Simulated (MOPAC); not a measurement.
# One shape, several levels: CH4Cl2F2Si2 (SMILES C[SiH](Cl)[Si](F)(F)Cl)

Wanted: a comparison of 4 runs (AM1, MNDO, PM6, PM7) of CH4Cl2F2Si2. 

The calculation is run with MOPAC 23.2.5.

5 further runs of the same task are left out: 3 that didn't finish, 2 set aside as unsound or not needed.

## Step 1: The structure to begin with

CH4Cl2F2Si2: 11 atoms, total charge 0, spin state singlet. SMILES: `C[SiH](Cl)[Si](F)(F)Cl`. The shape comes from a force field and isn't a relaxed structure. This is one conformer, not always the lowest.

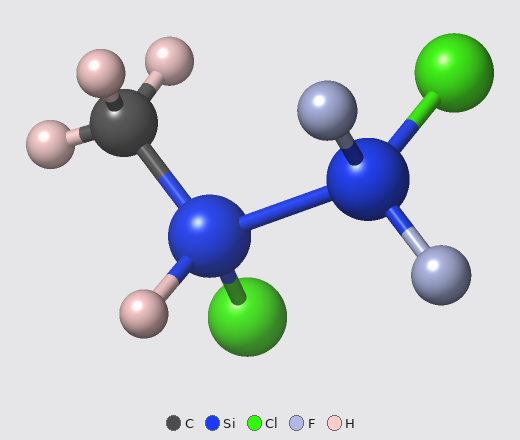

Viewed from a chosen angle; carbon dark grey, silicon blue, chlorine green, fluorine light blue, hydrogen pink.

## Step 2: Energy and gradient at AM1 (run 1)

File calc.mop:

```
AM1 DISP GRADIENTS BONDS 1SCF AUX(PRECISION=6) THREADS=1
gradient of CH4Cl2F2Si2

C -1.128100 1 -0.832800 1 -0.921700 1
Si 0.360900 1 -0.796800 1 0.089200 1
Cl 1.894400 1 -1.399000 1 -1.114800 1
Si 0.780100 1 1.326000 1 0.968700 1
F -0.548000 1 1.731300 1 1.862600 1
F 2.025500 1 1.373700 1 1.882900 1
Cl 0.927500 1 2.702600 1 -0.525900 1
H -2.011700 1 -0.496200 1 -0.340800 1
H -1.101300 1 -0.061200 1 -1.721800 1
H -1.366200 1 -1.776300 1 -1.336300 1
H 0.232200 1 -1.828200 1 1.178500 1
```

Started as:

```bash
mopac calc.mop
```

calc.out:

```text
MOPAC v23.2.5
AM1 CALCULATION RESULTS
[...]
           Empirical Formula: C H4 Si2 Cl2 F2  =    11 atoms
      MOLECULAR POINT GROUP   :   C1
[...]
     SCF FIELD WAS ACHIEVED
[...]
                              SUM =       -247.86965 KCAL/MOL = FINAL HEAT OF FORMATION
          TOTAL ENERGY            =      -2074.13259 EV
          ELECTRONIC ENERGY       =      -5844.70560 EV
          CORE-CORE REPULSION     =       3770.57301 EV
          COSMO AREA              =        168.89 SQUARE ANGSTROMS
          COSMO VOLUME            =        175.19 CUBIC ANGSTROMS
          GRADIENT NORM           =        192.59264          =       58.06886 PER ATOM
          IONIZATION POTENTIAL    =         10.278584 EV
          HOMO LUMO ENERGIES (EV) =        -10.279 -2.213
          NO. OF FILLED LEVELS    =         22
          MOLECULAR WEIGHT        =        181.1164         POINT GROUP:  C1
[...]
              NET ATOMIC CHARGES AND DIPOLE CONTRIBUTIONS
  ATOM NO.   TYPE          CHARGE      No. of ELECS.   s-Pop       p-Pop
    1          C          -0.503394        4.5034     1.24892     3.25447
    2         Si           0.374905        3.6251     0.92804     2.69705
    3         Cl          -0.266796        7.2668     1.97849     5.28830
    4         Si           1.431168        2.5688     0.77636     1.79247
    5          F          -0.443261        7.4433     1.89133     5.55193
    6          F          -0.427733        7.4277     1.86337     5.56437
    7         Cl          -0.354498        7.3545     1.97970     5.37480
    8          H           0.092242        0.9078     0.90776
    9          H           0.098159        0.9018     0.90184
   10          H           0.113668        0.8863     0.88633
   11          H          -0.114459        1.1145     1.11446
 DIPOLE           X         Y         Z       TOTAL
 POINT-CHG.    -0.546     0.163     1.198     1.326
 HYBRID        -0.452    -0.501    -0.178     0.698
 SUM           -0.998    -0.338     1.020     1.466
[...]
 * JOB ENDED NORMALLY *
[...]
```

Run time: 0.04 s. Hardware: 1 thread of Arm Neoverse N1, shared host.

## Step 3: Energy and gradient at MNDO (run 2)

File ch4cl2f2si2.mop:

```
MNDO 1SCF BONDS DISP GRADIENTS AUX(PRECISION=6) THREADS=1
CH4Cl2F2Si2

C -1.128100 1 -0.832800 1 -0.921700 1
Si 0.360900 1 -0.796800 1 0.089200 1
Cl 1.894400 1 -1.399000 1 -1.114800 1
Si 0.780100 1 1.326000 1 0.968700 1
F -0.548000 1 1.731300 1 1.862600 1
F 2.025500 1 1.373700 1 1.882900 1
Cl 0.927500 1 2.702600 1 -0.525900 1
H -2.011700 1 -0.496200 1 -0.340800 1
H -1.101300 1 -0.061200 1 -1.721800 1
H -1.366200 1 -1.776300 1 -1.336300 1
H 0.232200 1 -1.828200 1 1.178500 1
```

Started as:

```bash
mopac ch4cl2f2si2.mop
```

ch4cl2f2si2.out:

```text
MOPAC v23.2.5
MNDO CALCULATION RESULTS
[...]
           Empirical Formula: C H4 Si2 Cl2 F2  =    11 atoms
      MOLECULAR POINT GROUP   :   C1
[...]
     SCF FIELD WAS ACHIEVED
[...]
                              SUM =       -256.17470 KCAL/MOL = FINAL HEAT OF FORMATION
          TOTAL ENERGY            =      -2034.51717 EV
          ELECTRONIC ENERGY       =      -5805.15025 EV
          CORE-CORE REPULSION     =       3770.63308 EV
          COSMO AREA              =        168.89 SQUARE ANGSTROMS
          COSMO VOLUME            =        175.19 CUBIC ANGSTROMS
          GRADIENT NORM           =        161.31747          =       48.63905 PER ATOM
          IONIZATION POTENTIAL    =         11.115769 EV
          HOMO LUMO ENERGIES (EV) =        -11.116 -1.626
          NO. OF FILLED LEVELS    =         22
          MOLECULAR WEIGHT        =        181.1164         POINT GROUP:  C1
[...]
              NET ATOMIC CHARGES AND DIPOLE CONTRIBUTIONS
  ATOM NO.   TYPE          CHARGE      No. of ELECS.   s-Pop       p-Pop
    1          C          -0.314896        4.3149     1.25592     3.05897
    2         Si           1.008942        2.9911     1.09455     1.89651
    3         Cl          -0.430064        7.4301     1.98448     5.44558
    4         Si           1.360029        2.6400     1.03221     1.60776
    5          F          -0.506118        7.5061     1.88637     5.61975
    6          F          -0.474441        7.4744     1.85452     5.61992
    7         Cl          -0.466855        7.4669     1.98493     5.48193
    8          H           0.013063        0.9869     0.98694
    9          H           0.023549        0.9765     0.97645
   10          H           0.036672        0.9633     0.96333
   11          H          -0.249883        1.2499     1.24988
 DIPOLE           X         Y         Z       TOTAL
 POINT-CHG.    -1.496    -2.606     0.952     3.152
 HYBRID        -0.274     0.640     0.251     0.740
 SUM           -1.769    -1.966     1.203     2.905
[...]
 * JOB ENDED NORMALLY *
[...]
```

Run time: 0.04 s. Hardware: 1 thread of Arm Neoverse N1, shared host.

Run 3 isn't shown in full; the table further down has it.

## Step 4: Energy and forces at PM7 (run 4)

File job.mop:

```
PM7 1SCF DISP GRADIENTS BONDS AUX(PRECISION=9) THREADS=1
CH4Cl2F2Si2, PM7

C -1.128100 1 -0.832800 1 -0.921700 1
Si 0.360900 1 -0.796800 1 0.089200 1
Cl 1.894400 1 -1.399000 1 -1.114800 1
Si 0.780100 1 1.326000 1 0.968700 1
F -0.548000 1 1.731300 1 1.862600 1
F 2.025500 1 1.373700 1 1.882900 1
Cl 0.927500 1 2.702600 1 -0.525900 1
H -2.011700 1 -0.496200 1 -0.340800 1
H -1.101300 1 -0.061200 1 -1.721800 1
H -1.366200 1 -1.776300 1 -1.336300 1
H 0.232200 1 -1.828200 1 1.178500 1
```

Started as:

```bash
mopac job.mop
```

job.out:

```text
MOPAC v23.2.5
PM7 CALCULATION RESULTS
[...]
           Empirical Formula: C H4 Si2 Cl2 F2  =    11 atoms
      MOLECULAR POINT GROUP   :   C1
[...]
     SCF FIELD WAS ACHIEVED
[...]
                              SUM =       -273.47834 KCAL/MOL = FINAL HEAT OF FORMATION
          TOTAL ENERGY            =      -1851.63152 EV
          ELECTRONIC ENERGY       =      -5547.62421 EV
          CORE-CORE REPULSION     =       3695.99269 EV
          COSMO AREA              =        168.89 SQUARE ANGSTROMS
          COSMO VOLUME            =        175.19 CUBIC ANGSTROMS
          GRADIENT NORM           =        110.79191          =       33.40502 PER ATOM
          IONIZATION POTENTIAL    =         11.313240 EV
          HOMO LUMO ENERGIES (EV) =        -11.313 -1.403
          NO. OF FILLED LEVELS    =         22
          MOLECULAR WEIGHT        =        181.1164         POINT GROUP:  C1
[...]
              NET ATOMIC CHARGES AND DIPOLE CONTRIBUTIONS
  ATOM NO.   TYPE          CHARGE      No. of ELECS.   s-Pop       p-Pop       d-Pop
    1          C          -0.593088        4.5931     1.03443     3.55866
    2         Si           0.261070        3.7389     0.86717     2.69096     0.18081
    3         Cl          -0.207564        7.2076     1.98173     5.22312     0.00271
    4         Si           0.524957        3.4750     0.83538     2.35500     0.28466
    5          F          -0.300391        7.3004     1.93527     5.36512
    6          F          -0.264518        7.2645     1.91625     5.34827
    7         Cl          -0.092545        7.0925     1.98025     5.10850     0.00379
    8          H           0.189478        0.8105     0.81052
    9          H           0.191321        0.8087     0.80868
   10          H           0.184795        0.8152     0.81521
   11          H           0.106486        0.8935     0.89351
 DIPOLE           X         Y         Z       TOTAL
 POINT-CHG.    -2.387    -2.353    -1.030     3.507
 HYBRID         0.176     1.330     0.610     1.474
 SUM           -2.211    -1.023    -0.420     2.473
[...]
 * JOB ENDED NORMALLY *
[...]
```

Run time: 0.06 s. Hardware: 1 thread of Arm Neoverse N1, shared host.

## Step 5: Overview of the runs

```tsv
run	level	heat of formation (kcal/mol)	dipole moment (D)	HOMO energy (eV)	LUMO energy (eV)	wall time
1	AM1	-247.87	1.47	-10.28	-2.21	0.04 s
2	MNDO	-256.17	2.91	-11.12	-1.63	0.04 s
3	PM6	-274.52	2.19	-9.34	-1.01	0.06 s
4	PM7	-273.48	2.47	-11.31	-1.40	0.06 s
```

## Step 6: Results

```
                                        quantity            value
                             run 4: total energy     -68.04620 Eh
                            run 4: dipole moment           2.47 D
                              run 4: HOMO energy        -11.31 eV
                              run 4: LUMO energy         -1.40 eV
                            run 4: HOMO–LUMO gap          9.91 eV
                        run 4: dispersion energy     -4.86 kJ/mol
run 4: heat of formation at this unrelaxed shape  -273.5 kcal/mol
                 run 4: largest force on an atom       2.619 eV/Å
```

In words: The dipole moment (its size) runs from 1.47 D (AM1) to 2.91 D (MNDO). The HOMO–LUMO gap runs from 8.07 eV (AM1) to 9.91 eV (PM7). Force-field and semi-empirical energies have zeros of their own, so their totals don't compare. All runs together took 0.2 s, the longest 0.06 s.
